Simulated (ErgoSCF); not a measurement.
# C2H3B (SMILES B1C=C1): levels of theory compared

Aim: a comparison of 5 runs (HF/STO-3G, HF/def2-SVP, BLYP/6-31G, B3LYP/cc-pVDZ, PBE0/def2-SVP) of C2H3B. 

Program for the calculation: ErgoSCF 3.8.

### Step 1. The system as given

C2H3B has 6 atoms, charge 0, and is taken as a singlet. As SMILES, `B1C=C1`. The coordinates come from a GFN2-xTB relaxation.

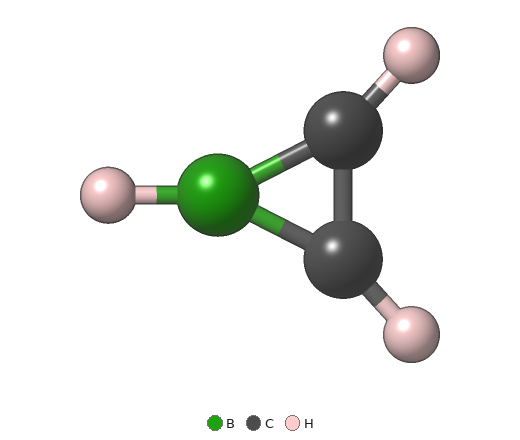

The structure, seen from a chosen angle (boron green, carbon dark grey, hydrogen pink).

### Step 2. A single-point energy at HF/STO-3G (run 1)

ergo.in

```
set_nthreads("env")
molecule_inline
B  -1.69572684 0.10187514 -0.43968258
C  1.02956059 -0.16026767 -1.04866572
C  0.40396675 0.07437962 1.41971344
H  -3.79863297 0.22822222 -0.98362135
H  2.71018852 -0.37864442 -2.15604523
H  1.35064395 0.13441622 3.20828253
EOF
scf.use_diagonalization = 1
tmpdir = "."
scf.max_number_of_iterations = 120
basis = "STO-3G"
scf.output_mulliken_pop = 1
run "HF"
```

The basis set STO-3G is read from a file made from the Basis Set Exchange's data (not shown).

Started as:

```
$ ergo < ergo.in
```

What it wrote:

```text
[...]
INSC SCF_general constructor, number of basis functions: 18
[...]
INSC Energy   1 =        -75.12403663359
[...]
INDE E_LUMO =          0.31500523560
[...]
INSC Energy  11 =       -100.84166436620  ( diff     -0.000000000000114 )
[...]
RESC CONVERGED after  11 iterations.
RESC FINAL ENERGY:       -100.84166436620
[...]
INSC SCF: dipole_moment_x [atomic units] =       0.37487633
INSC SCF: dipole_moment_y [atomic units] =      -0.02257133
INSC SCF: dipole_moment_z [atomic units] =       0.09711518
[...]
```

Run time: 1.1 s. Hardware: 1 thread of Arm Neoverse V1, shared host; peak memory 0.26 GiB.

### Step 3. The energy at HF/def2-SVP (run 2)

molecule.xyz

```xyz
6

B     -0.897340     0.053910    -0.232670
C      0.544820    -0.084810    -0.554930
C      0.213770     0.039360     0.751280
H     -2.010150     0.120770    -0.520510
H      1.434170    -0.200370    -1.140930
H      0.714730     0.071130     1.697750
```

ergo.in

```
# C2H3B, HF
set_nthreads(1)
molecule "molecule.xyz"
tmpdir = "."
basis = "def2-SVP"
scf.max_number_of_iterations = 120
scf.use_diagonalization = 1
scf.output_mulliken_pop = 1
run "HF"
```

The basis set def2-SVP is read from a file made from the Basis Set Exchange's data (not shown).

Started as:

```
$ ergo < ergo.in
```

What it wrote:

```text
[...]
INSC SCF_general constructor, number of basis functions: 57
[...]
INSC Energy   1 =        -31.83183837874
[...]
INDE E_LUMO =          0.15454042313
[...]
INSC Energy  17 =       -102.02789449183  ( diff     -0.000000000000711 )
[...]
RESC CONVERGED after  17 iterations.
RESC FINAL ENERGY:       -102.02789449183
[...]
INSC SCF: dipole_moment_x [atomic units] =       0.41389905
INSC SCF: dipole_moment_y [atomic units] =      -0.02496228
INSC SCF: dipole_moment_z [atomic units] =       0.10731534
[...]
```

Wall time 10 s (1 thread of Arm Neoverse V1, shared host); peak memory 0.26 GiB.

Run 3 isn't shown in full; the table further down has it.

### Step 4. A single-point energy at B3LYP/cc-pVDZ (run 4)

job.ego

```
# C2H3B
set_nthreads("env")
molecule_inline Angstrom
B  -0.897340 0.053910 -0.232670
C  0.544820 -0.084810 -0.554930
C  0.213770 0.039360 0.751280
H  -2.010150 0.120770 -0.520510
H  1.434170 -0.200370 -1.140930
H  0.714730 0.071130 1.697750
EOF
XC.angint = 41
XC.radint = 1e-11
tmpdir = "."
scf.use_diagonalization = 1
XC.sparse_mode = 0
scf.max_number_of_iterations = 120
basis = "cc-pVDZ"
scf.output_mulliken_pop = 1
charge = 0
run "B3LYP-G"
```

The basis set cc-pVDZ is read from a file made from the Basis Set Exchange's data (not shown).

Started as:

```
$ ergo < job.ego
```

What it wrote:

```text
[...]
INDF Weighted mixed functional:
[...]
INSC Energy   1 =        -36.95379414238
[...]
INDE E_LUMO =         -0.00864085080
[...]
INSC Energy  16 =       -102.80206690784  ( diff     -0.000000000000512 )
[...]
RESC CONVERGED after  16 iterations.
RESC FINAL ENERGY:       -102.80206690784
[...]
INSC SCF: dipole_moment_x [atomic units] =       0.43641374
INSC SCF: dipole_moment_y [atomic units] =      -0.02628929
INSC SCF: dipole_moment_z [atomic units] =       0.11315951
[...]
```

Wall time 21 s (1 thread of Arm Neoverse V1, shared host); peak memory 0.26 GiB.

### Step 5. The energy at PBE0/def2-SVP (run 5)

mol.xyz

```xyz
6

B     -0.897340     0.053910    -0.232670
C      0.544820    -0.084810    -0.554930
C      0.213770     0.039360     0.751280
H     -2.010150     0.120770    -0.520510
H      1.434170    -0.200370    -1.140930
H      0.714730     0.071130     1.697750
```

run.inp

```
set_nthreads("env")
XC.radint = 1e-11
spin_polarization = 0
scf.use_diagonalization = 1
tmpdir = "."
XC.angint = 41
scf.max_number_of_iterations = 120
scf.output_mulliken_pop = 1
XC.sparse_mode = 0
basis = "def2-SVP"
molecule "mol.xyz"
run "PBE0"
```

The basis set def2-SVP is read from a file made from the Basis Set Exchange's data (not shown).

Started as:

```
$ ergo < run.inp
```

What it wrote:

```text
[...]
INDF Weighted mixed functional:
[...]
INSC Energy   1 =        -35.61581794283
[...]
INDE E_LUMO =         -0.00458289292
[...]
INSC Energy  16 =       -102.58546072067  ( diff     -0.000000000000369 )
[...]
RESC CONVERGED after  16 iterations.
RESC FINAL ENERGY:       -102.58546072067
[...]
INSC SCF: dipole_moment_x [atomic units] =       0.44854828
INSC SCF: dipole_moment_y [atomic units] =      -0.02702529
INSC SCF: dipole_moment_z [atomic units] =       0.11631198
[...]
```

Run time: 13 s. Hardware: 1 thread of Arm Neoverse V1, shared host; peak memory 0.26 GiB.

### Step 6. All runs side by side

| run | level | integration grid | radint | energy (Eh) | dipole moment (D) | wall time |
| --- | --- | --- | --- | --- | --- | --- |
| 1 | HF/STO-3G | – | – | -100.841664 | 0.99 | 1.1 s |
| 2 | HF/def2-SVP | – | – | -102.027894 | 1.09 | 10 s |
| 3 | BLYP/6-31G | Turbo | 1e-11 | -102.711224 | 1.19 | 5.4 s |
| 4 | B3LYP/cc-pVDZ | Turbo | 1e-11 | -102.802067 | 1.15 | 21 s |
| 5 | PBE0/def2-SVP | Turbo | 1e-11 | -102.585461 | 1.18 | 13 s |

### Step 7. Outcome

| quantity | value |
| --- | --- |
| run 5: total energy | -102.58546 Eh |
| run 5: dipole moment | 1.18 D |

The dipole moment (its size) runs from 0.99 D (HF/STO-3G) to 1.19 D (BLYP/6-31G). The two ends differ in method and basis. Totals of different functionals can't be ranked against each other. In run 1 the basis is minimal, so the values are rough. All runs together took 50 s, the longest 21 s.
